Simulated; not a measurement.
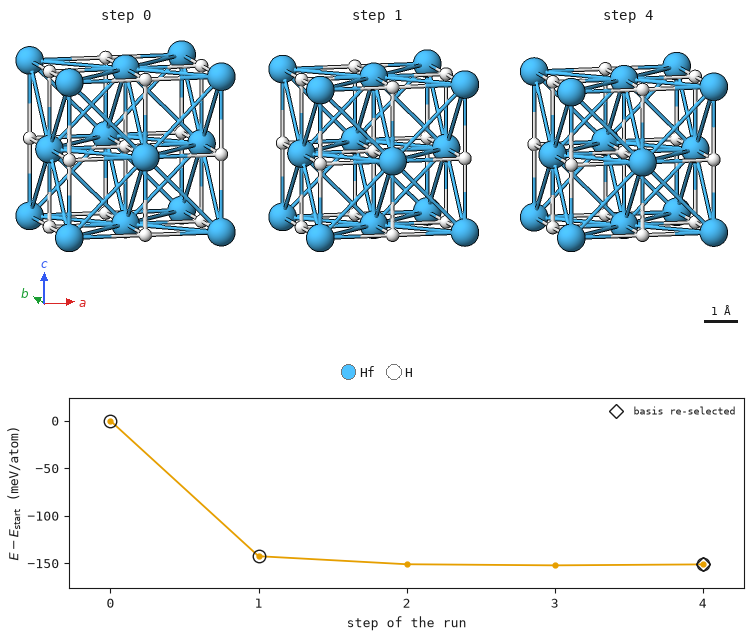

Frames of a relaxation of crystalline HfH (a generated structure, set up in Fm-3m) (coarse preliminary run), marked on the history of the run. The picture is a ball-and-stick view of the conventional cell (4 times the calculation's cell), seen slightly off an axis. Lengths and directions refer to the drawn axes.

Level of theory: DFT PBE, scalar-relativistic, plane waves, PAW. (plane-wave cutoff 420 eV; k-point mesh 6 × 6 × 6; occupations gaussian; smearing width 0.1 eV; no spin polarisation; cell and atoms relaxed; force threshold 0.04 eV/Å; at most 70 steps)

> What happens along the run?

The atoms keep their places relative to the cell (all moves are under 0.005 Å). The drawn cell changes as follows: a = b = c 4.831 → 4.529 Å (−6.3 %); the volume changes by −17.7 %. Among the contacts that change: Hf–Hf 3.416 → 3.202 Å, H–Hf 2.416 → 2.264 Å. The space group stays Fm-3m (No. 225). Over 3 accepted moves (4 points after the start) the energy falls by 151 meV per atom. All forces vanish by symmetry, so only the cell relaxes. Pressure: −16.66 GPa at the start and −0.23 GPa at the end. At 1 point the geometry stayed and the basis and grid were re-selected for the new cell (energy shift of 1.0 meV per atom at most each time). Energy changes below include the shifts from bases selected anew. From step 0 to 1: volume −13.9 %, energy −142 meV per atom. From step 1 to 4: volume −4.3 %, energy −8.6 meV per atom.

```csv
step,"E − E(0), meV/atom","pressure, GPa","volume, Å³/atom",note
0,0.00,-16.66,14.097,
1,-142.44,-5.27,12.134,
2,-150.92,2.21,11.402,
3,-152.08,-0.18,11.609,
4,-151.07,-0.23,11.609,"same geometry, new basis"
```

Timing: the PBE cell relaxation behind this (2 atoms in its input) took 4.1 s on one thread of Arm Neoverse V1, with a peak memory of 0.28 GiB. Launch command: `dft run input.yaml --threads 1 --pin off --max-ram 2560MiB --backend cpu --events-out ev --progress --plain --runs-dir out`. The host was shared, and the program was a development build.
